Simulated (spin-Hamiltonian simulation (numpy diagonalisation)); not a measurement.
# Zeeman diagram of a boron centre

Levels of a spin Hamiltonian for a spin-1/2 centre with a boron nucleus with the field along y. Spin S = 1/2; g = 2.0162, 2.0116 and 2.0079 along x, y and z; A⊥(¹¹B) = 315 MHz and A∥(¹¹B) = 357 MHz.

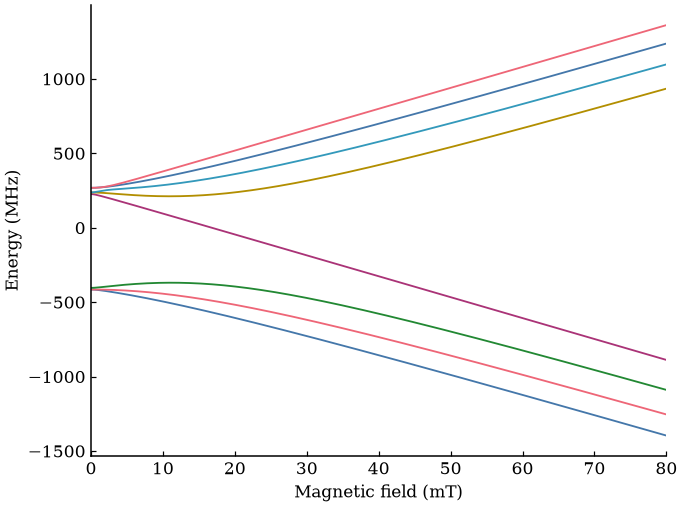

The diagram has 8 levels: 2S + 1 = 2 for the electron spin times 2I + 1 = 4 for the ¹¹B nucleus. At zero field they fall into five groups between 0 and 683 MHz above the lowest. The splitting comes from the hyperfine coupling alone. Towards strong fields the slopes approach ±g μ_B/2h = ±14.1 GHz/T.

Values given without a source come from calculations.
